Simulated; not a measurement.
# Mo(110) / 5.5 Å vacuum / Ta(110): current against voltage, part 2 of 2

How does Mo(110) / 5.5 Å vacuum / Ta(110) conduct as the bias rises, and where does the voltage fall?

unnamed code; plane-wave DFT, PBEsol, PAW files; density and current solved under bias between two reservoirs (Landauer), atoms on ideal sites.

So far: The starting structure; Current against voltage.

## 2. Current against voltage (continued)

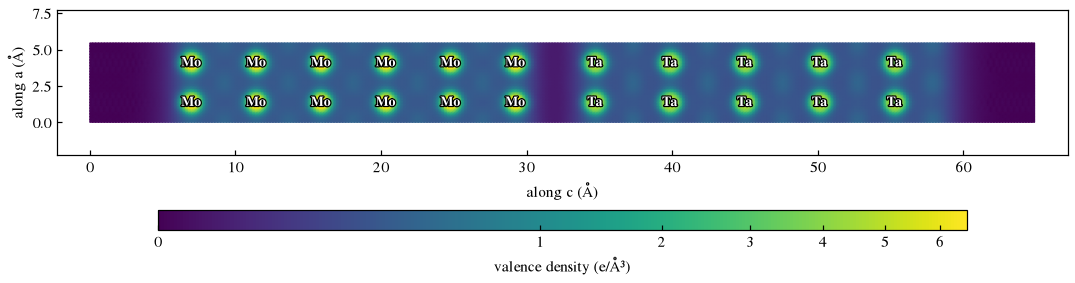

Valence density in the ca plane at fractional y = 0.000, with atoms of Mo and Ta within 0.2 Å of it. It is the smooth field of the valence electrons, not physical close to the nuclei. The map starts off the cell's origin, so that atoms lie inside it. The colour scale is stretched toward low values.

The biased cycles converged, and the potential of a lead differs from one period to the next by at most 97 meV, more than the few hundredths of an eV wanted.

By hand: at 1.6 V the transmission averages 0.0309 per spin between −V/2 and V/2, so I ≈ G0 T V = 7.748×10⁻⁵ S × 0.0309 × 1.6 V = 3.8e-6 A, against 3.8e-6 A from the program's sum.

## 3. Differences of the sweep

This step: plane-wave DFT, PBEsol, PAW files; density and current solved under bias between two reservoirs (Landauer), differences of the sweep.

dI/dV by differences against bias:

| bias (V) | dI/dV by differences (G0 a cell) |
| --- | --- |
| -1.200 | 0.0810 |
| -0.400 | 0.135 |
| 0.400 | 0.0370 |
| 1.200 | 0.0245 |

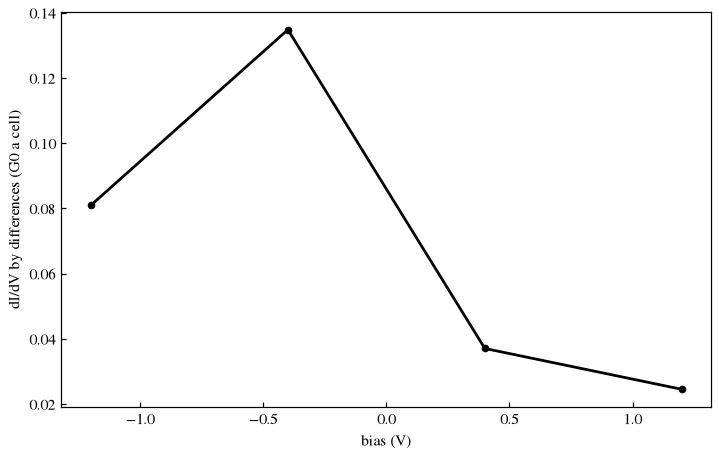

dI/dV by differences against bias.

Rectification, by row:

| \|V\| (V) | I(+V) / \|I(-V)\| |
| --- | --- |
| 0.8 | 0.2748 |
| 1.6 | 0.2853 |

## 4. The same junction, with changed settings

A repeat with a deliberate mistake in the input, to see how the program answers it.

This step: plane-wave DFT, gga, PAW files; density and current solved under bias between two reservoirs (Landauer), atoms on ideal sites; changed: hamiltonian.xc = "gga".

Contents of input.yaml:

```yaml
crystal:
  lattice:
    - [1.5735, -2.2252650404, 0.0]
    - [1.5735, 2.2252650404, 0.0]
    - [0.0, 0.0, 64.899195438]
  atoms:
    - { symbol: Mo, position: [0.0, 0.0, 0.1078595806] }
    - { symbol: Mo, position: [0.5, 0.5, 0.1421476026] }
    - { symbol: Mo, position: [0.0, 0.0, 0.1764356246] }
    - { symbol: Mo, position: [0.5, 0.5, 0.2107236466] }
    - { symbol: Mo, position: [0.0, 0.0, 0.2450116685] }
    - { symbol: Mo, position: [0.5, 0.5, 0.2792996905] }
    - { symbol: Mo, position: [0.0, 0.0, 0.3135877125] }
    - { symbol: Mo, position: [0.5, 0.5, 0.3478757345] }
    - { symbol: Mo, position: [0.0, 0.0, 0.3821637565] }
    - { symbol: Mo, position: [0.5, 0.5, 0.4164517785] }
    - { symbol: Mo, position: [0.0, 0.0, 0.4507398005] }
    - { symbol: Ta, position: [0.0, 0.0, 0.5354866138] }
    - { symbol: Ta, position: [0.5, 0.5, 0.5751148144] }
    - { symbol: Ta, position: [0.0, 0.0, 0.6147430151] }
    - { symbol: Ta, position: [0.5, 0.5, 0.6543712157] }
    - { symbol: Ta, position: [0.0, 0.0, 0.6939994163] }
    - { symbol: Ta, position: [0.5, 0.5, 0.7336276169] }
    - { symbol: Ta, position: [0.0, 0.0, 0.7732558175] }
    - { symbol: Ta, position: [0.5, 0.5, 0.8128840182] }
    - { symbol: Ta, position: [0.0, 0.0, 0.8525122188] }
    - { symbol: Ta, position: [0.5, 0.5, 0.8921404194] }
kpoints:
  mp_grid: { grid: [8, 8, 1] }
hamiltonian:
  xc: gga
scf:
  occupations: { method: fermi_dirac, width: 0.1 }
  max_iter: 80
output:
  current_voltage:
    leads: [[4, 6], [15, 17]]
    bias: [0.8, -0.8, 1.6, -1.6]
    kmesh: [16, 16]
    de: 0.036
    electrode_ends: [10, 11]
  write_potential: true
  write_density: true
  volumetric_format: npy
```

The run is started by

```bash
$ dft run input.yaml --threads 4 --pin off --max-ram 15360MiB --backend cpu --events-out ev --progress --plain --runs-dir out
```

Numbers of over 12 decimals in the logs are rounded to 6 here.

Log:

```text
Error: YAML parse error: error: line 31 column 7: hamiltonian.xc: unknown variant `gga`, expected one of `lda`, `lda-pw`, `pw92`, `pbe`, `pbesol`, `rpbe`, `revpbe`, `blyp`, `pbe0`, `revpbe0`, `b3lyp`, `b3lyp5`, `hse06`, `wpbeh`, `hiss`, `lc_wpbe`, `cam_b3lyp`, `hf`, `r2scan`, `r2scanh`, `r2scan0`, `r2scan50`
  --> <input>:31:7
   |
29 |   mp_grid: { grid: [8, 8, 1] }
30 | hamiltonian:
31 |   xc: gga
   |       ^ hamiltonian.xc: unknown variant `gga`, expected one of `lda`, `lda-pw`, `pw92`, `pbe`, `pbesol`, `rpbe`, `revpbe`, `blyp`, `pbe0`, `revpbe0`, `b3lyp`, `b3lyp5`, `hse06`, `wpbeh`, `hiss`, `lc_wpbe`, `cam_b3lyp`, `hf`, `r2scan`, `r2scanh`, `r2scan0`, `r2scan50`
32 | scf:
33 |   occupations: { method: fermi_dirac, width: 0.1 }
   |
```

It took 0.57 s on 4 threads of Arm Neoverse V1, shared host; peak memory 0.021 GiB.

The program refused the input before any cycle.

The program's message: “Error: YAML parse error: error: line 31 column 7: hamiltonian.xc: unknown variant `gga`, expected one of `lda`, `lda-pw`, `pw92`, `pbe`, `pbesol`, `rpbe`, `revpbe`, `blyp`, `pbe0`, `revpbe0`, `b3lyp`, …”

The change that led to it: hamiltonian.xc = "gga".

## 5. Results

| Quantity | Value |
| --- | --- |
| conductance at 0 V | 1.2e14 S/m² |
| current density at -1.6 V | -1.91e14 A/m² |
| current density at -0.8 V | -1.19e14 A/m² |
| current density at 0.8 V | 3.28e13 A/m² |
| current density at 1.6 V | 5.45e13 A/m² |
| voltage drop at 1.6 V | 1.55 V |

What this shows: The junction passes 5.4e13 A/m² at 1.6 V and has a conductance of 1.2e14 S/m² at 0 V. With 0.11 G0 per surface cell the junction lies between tunnelling and contact. 96.8 % of the bias falls between the cuts in the two leads at 1.6 V, the rest at the reservoirs. From 0.8 to 1.6 V in size, I/V changes by a factor of 0.83 on the positive branch (sublinear) and 0.80 on the negative one (sublinear). The conductance at 0 V is 3.0 times I/V at 0.8 V: the window of that bias is wider than the energies solved at 0 V, so the cause isn't traced. At ±1.6 V the current is 3.5 times larger when the upper lead has the higher Fermi level, and the half mesh gives the same sense (3.8). The leads' potential fails to repeat by up to 97 meV, more than the few hundredths of an eV wanted. On every other k-point the current differs by up to 16 % (at 1.6 V), so the mesh isn't converged. Spin-orbit coupling is left out, which matters for Ta. Ta(110) is compressed by 4.7 % in plane to fit Mo(110), at its own atomic volume.

[Logs are printed without paths, hosts, clocks, repeated set-up lines and the standing remarks that a program may print on its own settings, such as how far it seeks lower states.]

[Hosts, paths, dates, database ids (printed as entryN), source tags and the programs' standing remarks are cut or masked in the printed files.]
